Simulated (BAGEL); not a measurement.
**C2H3AlFN (SMILES [CH3][Al]([F])[C]#N): B3LYP/6-31G(d) (density fitting with qzvpp-jkfit, spherical functions)**

Aim: the energy change on altering one bond length of C2H3AlFN at B3LYP/6-31G* (density fitting with qzvpp-jkfit, spherical functions), from 2 runs. 

Program for the calculation: BAGEL 1.2.2.

6 further runs of the same task are left out: 5 that didn't finish, 1 set aside as unsound or not needed.

## 1. The system as given

C2H3AlFN: 8 atoms, total charge 0, spin state singlet. As SMILES, `[CH3][Al]([F])[C]#N`. Geometry: relaxed at PBE0-D4/def2-TZVP.

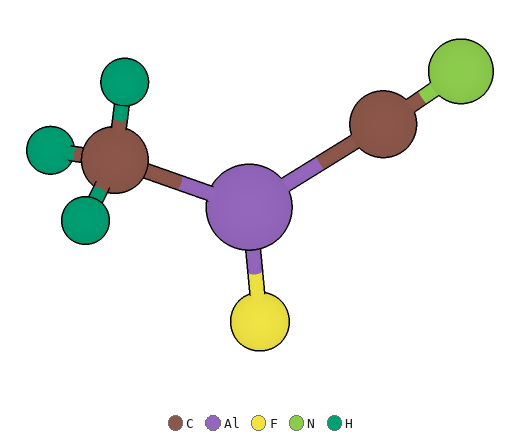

The structure, seen from a chosen angle (carbon brown, aluminium purple, fluorine yellow, nitrogen green, hydrogen teal).

## 2. A single-point energy at B3LYP/6-31G(d) (density fitting with qzvpp-jkfit, spherical functions)

job.json

```json
{ "bagel" : [

{
  "title" : "molecule",
  "basis" : "6-31gs.json",
  "df_basis" : "qzvpp-jkfit",
  "angstrom" : "true",
  "geometry" : [
    { "atom" : "C", "xyz" : [   -0.796200,   -0.780200,    0.685800 ] },
    { "atom" : "Al", "xyz" : [    0.733700,    0.022200,   -0.157100 ] },
    { "atom" : "F", "xyz" : [    2.249400,   -0.595500,   -0.030200 ] },
    { "atom" : "C", "xyz" : [    0.623900,    1.626000,   -1.228300 ] },
    { "atom" : "N", "xyz" : [    0.500000,    2.584900,   -1.857400 ] },
    { "atom" : "H", "xyz" : [   -0.942000,   -1.805200,    0.332600 ] },
    { "atom" : "H", "xyz" : [   -0.659200,   -0.835500,    1.769600 ] },
    { "atom" : "H", "xyz" : [   -1.709600,   -0.216500,    0.485000 ] }
  ]
},
{
  "title" : "ks",
  "xc_func" : "b3lyp"
},
{
  "title" : "print",
  "file" : "orbitals.molden",
  "orbitals" : "true"
}

]}
```

The basis set 6-31G* is read from a file made from the Basis Set Exchange's data (not shown).

Run with:

```bash
$ BAGEL_NUM_THREADS=1 BAGEL job.json > job.out
```

What it wrote:

```text
* using 1 threads per process

  ===============================================================
  ===============================================================

  *** Geometry ***

  { "atom" : "C", "xyz" : [     -1.504600,     -1.474364,      1.295974 ] },
  { "atom" : "Al", "xyz" : [      1.386492,      0.041952,     -0.296876 ] },
  { "atom" : "F", "xyz" : [      4.250750,     -1.125332,     -0.057070 ] },
  { "atom" : "C", "xyz" : [      1.179000,      3.072695,     -2.321151 ] },
  { "atom" : "N", "xyz" : [      0.944863,      4.884753,     -3.509977 ] },
  { "atom" : "H", "xyz" : [     -1.780122,     -3.411334,      0.628523 ] },
  { "atom" : "H", "xyz" : [     -1.245707,     -1.578866,      3.344059 ] },
  { "atom" : "H", "xyz" : [     -3.230676,     -0.409126,      0.916517 ] },

  Number of auxiliary basis functions:      486

  Since a DF basis is specified, we compute 2- and 3-index integrals:
    o Being stored without compression. Storage requirement is 0.025 GB

  Number of basis functions:       80
  Number of electrons      :       44

    * METHOD: MOLECULE                             0.22

  *** Kohn-Sham DFT ***

    * Removing 14143 points whose weight is below 1.00e-10
    * Grid points: 105105

  === Nuclear Repulsion ===
   179.4633632610

       - DIIS with orbital gradients will be used.

  === KS iteration (b3lyp / 6-31gs.json) ===
      0       -442.47919295          0.12915458           0.35
      1       -384.92832701          0.18388017           0.33
      2       -368.62177352          0.20167525           0.33
      3       -425.27045058          0.18011634           0.33
      4       -455.95798056          0.12563917           0.33
      5       -464.86755887          0.09575733           0.34
      6       -471.01347573          0.09005975           0.33
      7       -453.10843077          0.11875843           0.33
      8       -474.52282760          0.03336057           0.33
      9       -474.40748991          0.04274468           0.33
     10       -475.08389003          0.00917913           0.33
     11       -475.12005073          0.00199487           0.33
     12       -475.12140743          0.00108102           0.33
     13       -475.12188472          0.00016628           0.33
     14       -475.12189380          0.00007943           0.33
     15       -475.12189602          0.00004332           0.33
     16       -475.12189674          0.00000946           0.33
     17       -475.12189678          0.00000215           0.33
     18       -475.12189678          0.00000107           0.34
     19       -475.12189678          0.00000065           0.34
     20       -475.12189678          0.00000006           0.33
     21       -475.12189678          0.00000002           0.34
     22       -475.12189678          0.00000002           0.33
     23       -475.12189678          0.00000001           0.33
    * SCF iteration converged.

    * Permanent dipole moment:
           (    0.616790,     1.016383,    -0.811759) a.u.

    * METHOD: KS                                   8.45

    * METHOD: PRINT                                0.01

  ===============================================================
```

Wall time 9 s (1 thread of Arm Neoverse V2, shared host); peak memory 0.41 GiB.

## 3. The distorted shape

dft.json

```json
{ "bagel": [

{
  "title": "molecule",
  "basis": "6-31gs.json",
  "df_basis": "qzvpp-jkfit",
  "angstrom": true,
  "geometry": [
    { "atom": "C", "xyz": [   -0.779731,   -1.020749,    0.846466 ] },
    { "atom": "Al", "xyz": [    0.750169,   -0.218349,    0.003566 ] },
    { "atom": "F", "xyz": [    2.265869,   -0.836049,    0.130466 ] },
    { "atom": "C", "xyz": [    0.623900,    1.626000,   -1.228300 ] },
    { "atom": "N", "xyz": [    0.500000,    2.584900,   -1.857400 ] },
    { "atom": "H", "xyz": [   -0.925531,   -2.045749,    0.493266 ] },
    { "atom": "H", "xyz": [   -0.642731,   -1.076049,    1.930266 ] },
    { "atom": "H", "xyz": [   -1.693131,   -0.457049,    0.645666 ] }
  ]
},
{
  "title": "ks",
  "xc_func": "b3lyp"
},
{
  "title": "print",
  "file": "orbitals.molden",
  "orbitals": true
}

]}
```

The basis set 6-31G* is read from a file made from the Basis Set Exchange's data (not shown).

Run with:

```bash
$ BAGEL_NUM_THREADS=1 BAGEL dft.json > dft.out
```

What it wrote:

```text
* using 1 threads per process

  ===============================================================
  ===============================================================

  *** Geometry ***

  { "atom" : "C", "xyz" : [     -1.473478,     -1.928936,      1.599589 ] },
  { "atom" : "Al", "xyz" : [      1.417614,     -0.412620,      0.006739 ] },
  { "atom" : "F", "xyz" : [      4.281872,     -1.579904,      0.246545 ] },
  { "atom" : "C", "xyz" : [      1.179000,      3.072695,     -2.321151 ] },
  { "atom" : "N", "xyz" : [      0.944863,      4.884753,     -3.509977 ] },
  { "atom" : "H", "xyz" : [     -1.749000,     -3.865905,      0.932138 ] },
  { "atom" : "H", "xyz" : [     -1.214586,     -2.033438,      3.647674 ] },
  { "atom" : "H", "xyz" : [     -3.199554,     -0.863697,      1.220132 ] },

  Number of auxiliary basis functions:      486

  Since a DF basis is specified, we compute 2- and 3-index integrals:
    o Being stored without compression. Storage requirement is 0.025 GB

  Number of basis functions:       80
  Number of electrons      :       44

    * METHOD: MOLECULE                             0.23

  *** Kohn-Sham DFT ***

    * Removing 13819 points whose weight is below 1.00e-10
    * Grid points: 105429

  === Nuclear Repulsion ===
   173.1291897298

       - DIIS with orbital gradients will be used.

  === KS iteration (b3lyp / 6-31gs.json) ===
      0       -444.38050490          0.12871150           0.35
      1       -407.69812478          0.17687721           0.34
      2       -363.57023835          0.18512438           0.34
      3       -408.23047123          0.15132377           0.34
      4       -442.02835257          0.11185714           0.34
      5       -461.83226151          0.10641162           0.34
      6       -474.88522250          0.02274602           0.33
      7       -474.36042111          0.04403253           0.33
      8       -475.09522290          0.00469248           0.33
      9       -475.10419941          0.00175970           0.34
     10       -475.10535075          0.00074120           0.34
     11       -475.10556503          0.00018265           0.34
     12       -475.10558078          0.00001529           0.33
     13       -475.10558079          0.00001412           0.33
     14       -475.10558088          0.00000125           0.33
     15       -475.10558088          0.00000068           0.34
     16       -475.10558088          0.00000029           0.33
     17       -475.10558088          0.00000006           0.34
     18       -475.10558088          0.00000003           0.33
     19       -475.10558088          0.00000001           0.33
    * SCF iteration converged.

    * Permanent dipole moment:
           (    0.638870,     1.444062,    -1.107359) a.u.

    * METHOD: KS                                   7.19

    * METHOD: PRINT                                0.01

  ===============================================================
```

It took 7.8 s on 1 thread of Arm Neoverse V2, shared host; peak memory 0.41 GiB.

## 4. Outcome

At B3LYP/6-31G* (density fitting with qzvpp-jkfit, spherical functions):

| quantity | value |
| --- | --- |
| first shape: total energy | -475.12190 Eh |
| first shape: dipole moment | 3.66 D |
| first shape: HOMO energy | -8.94 eV |
| first shape: LUMO energy | -1.82 eV |
| first shape: HOMO–LUMO gap | 7.13 eV |
| distorted shape: total energy | -475.10558 Eh |
| distorted shape: dipole moment | 4.90 D |
| distorted shape: HOMO energy | -8.82 eV |
| distorted shape: LUMO energy | -1.79 eV |
| distorted shape: HOMO–LUMO gap | 7.03 eV |
| energy change with the Al2–C4 bond stretched from 1.932 to 2.221 Å | 0.444 eV |

What this shows: With the Al2–C4 bond stretched from 1.932 to 2.221 Å the energy rises by 0.44 eV (10.2 kcal/mol). The first shape isn't relaxed at this level, so the change isn't measured from a minimum.
